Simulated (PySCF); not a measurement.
# CH₆FNSi: energy and gradient calculation

System: CH₆FNSi.
Method: HF/STO-3G, RHF (PySCF 2.14.0).

The geometry comes from this level: PBE0-D4/def2-TZVP. Figures and captions count atoms from 1; the log counts them from 0 in places.

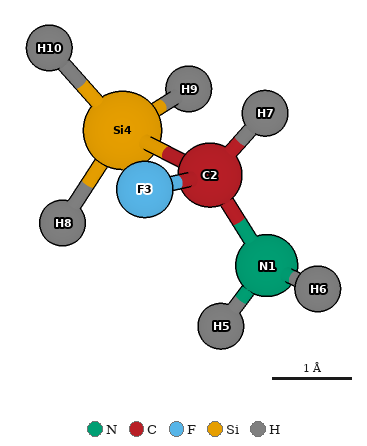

The structure (ball-and-stick view, seen at an oblique angle; atoms are numbered from 1 in the order of the input). Bond lengths as drawn: C–F 1.42 Å, C–H 1.09 Å, C–N 1.40 Å, C–Si 1.91 Å, H–N 1.01 Å and H–Si 1.48 to 1.49 Å.

### Input file (input.py)
```python
import pyscf.grad
from pyscf import gto

mol = gto.M(
    atom='''
N     -0.709300     1.106200    -0.683700
C      0.455500     0.478500    -0.215300
F      1.309800     0.039200    -1.266300
Si     0.043500    -1.040200     0.858700
H     -1.314600     0.492200    -1.210300
H     -0.533600     1.953500    -1.206700
H      1.050900     1.206200     0.345400
H     -0.942300    -1.872100     0.117600
H     -0.551100    -0.588800     2.142400
H      1.274200    -1.825900     1.121100
''',
    verbose=4,
    basis='sto-3g',
    max_memory=1860,
)

myscf = mol.RHF()
myscf.conv_tol = 1e-10
myscf.kernel()
if not myscf.converged:
    myscf = myscf.newton().run(myscf.mo_coeff, myscf.mo_occ)

energy = myscf.e_tot
print(f'total energy: {energy:.8f} hartree')
grad = myscf.Gradients().kernel()
myscf.analyze()
```

Machine: 1 thread of Intel Xeon @ 2.50GHz (Skylake/Cascade Lake), 189 GiB of memory available, shared host.

Run as:
```bash
OMP_NUM_THREADS=1 python input.py
```

### Output
```
PySCF version 2.14.0

[INPUT] num. atoms = 10
[INPUT] num. electrons = 42
[INPUT] charge = 0
[INPUT] spin (= nelec alpha-beta = 2S) = 0
[INPUT] symmetry False subgroup None
[INPUT] Mole.unit = angstrom
[INPUT] Symbol           X                Y                Z      unit          X                Y                Z       unit  Magmom
[INPUT]  1 N     -0.709300000000   1.106200000000  -0.683700000000 AA   -1.340382740154   2.090415038994  -1.292005751365 Bohr   0.0
[INPUT]  2 C      0.455500000000   0.478500000000  -0.215300000000 AA    0.860770249739   0.904233950604  -0.406858034619 Bohr   0.0
[INPUT]  3 F      1.309800000000   0.039200000000  -1.266300000000 AA    2.475163277955   0.074077264083  -2.392960191537 Bohr   0.0
[INPUT]  4 Si     0.043500000000  -1.040200000000   0.858700000000 AA    0.082203086419  -1.965693114773   1.622707823164 Bohr   0.0
[INPUT]  5 H     -1.314600000000   0.492200000000  -1.210300000000 AA   -2.484233963353   0.930123198511  -2.287135528561 Bohr   0.0
[INPUT]  6 H     -0.533600000000   1.953500000000  -1.206700000000 AA   -1.008357860068   3.691579984338  -2.280332514513 Bohr   0.0
[INPUT]  7 H      1.050900000000   1.206200000000   0.345400000000 AA    1.985913184305   2.279387651450   0.652711403425 Bohr   0.0
[INPUT]  8 H     -0.942300000000  -1.872100000000   0.117600000000 AA   -1.780688927178  -3.537756277798   0.222231792249 Bohr   0.0
[INPUT]  9 H     -0.551100000000  -0.588800000000   2.142400000000 AA   -1.041428067248  -1.112670742144   4.048549249268 Bohr   0.0
[INPUT] 10 H      1.274200000000  -1.825900000000   1.121100000000 AA    2.407889027921  -3.450450930843   2.118571958250 Bohr   0.0

nuclear repulsion = 174.175127344376
number of shells = 20
number of NR pGTOs = 90
number of NR cGTOs = 30
basis = sto-3g
ecp = {}

******** <class 'pyscf.scf.hf.RHF'> ********
method = RHF
initial guess = minao
damping factor = 0
level_shift factor = 0
DIIS = <class 'pyscf.scf.diis.CDIIS'>
diis_start_cycle = 1
diis_space = 8
diis_damp = 0
SCF conv_tol = 1e-10
SCF conv_tol_grad = None
SCF max_cycles = 50
direct_scf = True
direct_scf_tol = 1e-13
Set gradient conv threshold to 1e-05
Initial guess from minao.
init E= -478.26883135727
  HOMO = -0.281621497133508  LUMO = 0.283364162543329  gap/eV = 15.37404
cycle= 1 E= -478.168056901761  delta_E= 0.101  |g|= 0.431  |ddm|= 3.56
  HOMO = -0.260215987911042  LUMO = 0.44171543238006  gap/eV = 19.10053
cycle= 2 E= -478.25131771556  delta_E= -0.0833  |g|= 0.117  |ddm|= 0.797
  HOMO = -0.309357699477585  LUMO = 0.489699950586793  gap/eV = 21.74347
cycle= 3 E= -478.256501506426  delta_E= -0.00518  |g|= 0.0305  |ddm|= 0.189
  HOMO = -0.322115995581563  LUMO = 0.484154107786255  gap/eV = 21.93973
cycle= 4 E= -478.257096769849  delta_E= -0.000595  |g|= 0.00522  |ddm|= 0.0792
  HOMO = -0.320292276040632  LUMO = 0.485181518921181  gap/eV = 21.91806
cycle= 5 E= -478.25711428108  delta_E= -1.75e-05  |g|= 0.000717  |ddm|= 0.0152
  HOMO = -0.32041789159605  LUMO = 0.4853157493305  gap/eV = 21.92513
cycle= 6 E= -478.257114625983  delta_E= -3.45e-07  |g|= 0.000131  |ddm|= 0.00208
  HOMO = -0.320425769448267  LUMO = 0.48528568030999  gap/eV = 21.92453
cycle= 7 E= -478.257114637873  delta_E= -1.19e-08  |g|= 3.44e-05  |ddm|= 0.00038
  HOMO = -0.320430887792338  LUMO = 0.485286069924783  gap/eV = 21.92468
cycle= 8 E= -478.25711463886  delta_E= -9.87e-10  |g|= 9.18e-06  |ddm|= 0.000109
  HOMO = -0.320428480540062  LUMO = 0.485287508025696  gap/eV = 21.92465
cycle= 9 E= -478.257114638931  delta_E= -7.12e-11  |g|= 2.75e-06  |ddm|= 2.72e-05
  HOMO = -0.320428971652621  LUMO = 0.485287112008763  gap/eV = 21.92465
Extra cycle  E= -478.257114638936  delta_E= -5.46e-12  |g|= 1.34e-06  |ddm|= 5.4e-06
converged SCF energy = -478.257114638936
total energy: -478.25711464 hartree

******** <class 'pyscf.grad.rhf.Gradients'> for <class 'pyscf.scf.hf.RHF'> ********
unit = Eh/Bohr
--------------- RHF gradients ---------------
         x                y                z
0 N     0.0445996987    -0.0267628275    -0.0056864269
1 C    -0.0653763682     0.0456335324    -0.0008470616
2 F     0.0127761394    -0.0084668635    -0.0087928128
3 Si     0.0114566067     0.0209561316    -0.0190251418
4 H     0.0069302988     0.0079246180     0.0117044386
5 H    -0.0031512986    -0.0100031846     0.0117298378
6 H     0.0023921256    -0.0043874846    -0.0057728200
7 H    -0.0228412031    -0.0181828734    -0.0172651103
8 H    -0.0134006523     0.0107647840     0.0280498336
9 H     0.0266146529    -0.0174758324     0.0059052633
----------------------------------------------
**** SCF Summaries ****
Total Energy =                        -478.257114638936287
Nuclear Repulsion Energy =             174.175127344376392
One-electron Energy =                -1011.892550152517742
Two-electron Energy =                  359.460308169205007
Two-electron Coulomb Energy =          404.209514894499819
DFT Exchange-Correlation Energy =      -44.749206725294812
HOMO-LUMO gap [eV] =                    21.924651375032550
**** MO energy ****
MO #1   energy= -67.988717161267   occ= 2
MO #2   energy= -25.8763638061367  occ= 2
MO #3   energy= -15.315697719628   occ= 2
MO #4   energy= -11.0916967692378  occ= 2
MO #5   energy= -5.96981759819774  occ= 2
MO #6   energy= -3.99521458470595  occ= 2
MO #7   energy= -3.99505054780537  occ= 2
MO #8   energy= -3.99491532566025  occ= 2
MO #9   energy= -1.4504959519282   occ= 2
MO #10  energy= -1.13273736876509  occ= 2
MO #11  energy= -0.827257122130822 occ= 2
MO #12  energy= -0.690394009416567 occ= 2
MO #13  energy= -0.622616968547059 occ= 2
MO #14  energy= -0.5666208243292   occ= 2
MO #15  energy= -0.541003942582177 occ= 2
MO #16  energy= -0.496408326780595 occ= 2
MO #17  energy= -0.428743731327935 occ= 2
MO #18  energy= -0.423862265465395 occ= 2
MO #19  energy= -0.406156430404193 occ= 2
MO #20  energy= -0.351768657093356 occ= 2
MO #21  energy= -0.320428971652621 occ= 2
MO #22  energy= 0.485287112008763  occ= 0
MO #23  energy= 0.501924772784213  occ= 0
MO #24  energy= 0.519215913503515  occ= 0
MO #25  energy= 0.526109825130196  occ= 0
MO #26  energy= 0.631567052193231  occ= 0
MO #27  energy= 0.665145306028297  occ= 0
MO #28  energy= 0.677646662250239  occ= 0
MO #29  energy= 0.783070639539219  occ= 0
MO #30  energy= 0.803831419415979  occ= 0
 ** Mulliken pop on meta-lowdin orthogonal AOs  **
 ** Mulliken pop  **
pop of  0 N 1s            1.99986
pop of  0 N 2s            1.31432
pop of  0 N 2px           1.27264
pop of  0 N 2py           1.14125
pop of  0 N 2pz           1.55841
pop of  1 C 1s            1.99983
pop of  1 C 2s            1.09463
pop of  1 C 2px           0.89607
pop of  1 C 2py           1.07403
pop of  1 C 2pz           0.92534
pop of  2 F 1s            1.99997
pop of  2 F 2s            1.90612
pop of  2 F 2px           1.73003
pop of  2 F 2py           1.91920
pop of  2 F 2pz           1.60772
pop of  3 Si 1s           2.00000
pop of  3 Si 2s           1.99982
pop of  3 Si 3s           1.10340
pop of  3 Si 2px          1.99893
pop of  3 Si 2py          1.99901
pop of  3 Si 2pz          1.99895
pop of  3 Si 3px          0.78297
pop of  3 Si 3py          0.74635
pop of  3 Si 3pz          0.77008
pop of  4 H 1s            0.88721
pop of  5 H 1s            0.88545
pop of  6 H 1s            0.97944
pop of  7 H 1s            1.14011
pop of  8 H 1s            1.13464
pop of  9 H 1s            1.13422
 ** Mulliken atomic charges  **
charge of    0N =     -0.28648
charge of    1C =      0.01009
charge of    2F =     -0.16304
charge of    3Si =      0.60048
charge of    4H =      0.11279
charge of    5H =      0.11455
charge of    6H =      0.02056
charge of    7H =     -0.14011
charge of    8H =     -0.13464
charge of    9H =     -0.13422
Dipole moment(X, Y, Z, Debye): -0.37979, -0.02294,  0.00099
```

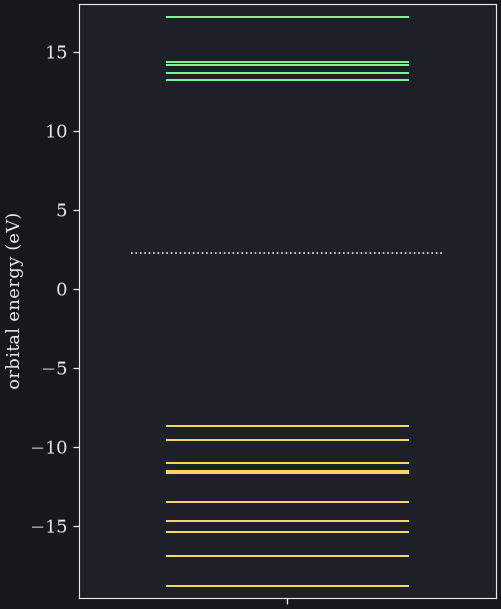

Orbital energies near the frontier; the dotted line parts filled from empty levels, and levels within 0.02 eV of each other stand side by side. Highest filled −8.72 eV, lowest empty 13.21 eV, 21.93 eV apart.

### Key numbers

- outcome: converged
- total energy: −478.257115 hartree
- basis functions: 30
- largest force: 4.100 eV/Å
- HOMO: −8.72 eV
- LUMO: 13.21 eV
- dipole moment: 0.38 D
- wall time: 4.5 s
- peak memory: 0.12 GiB
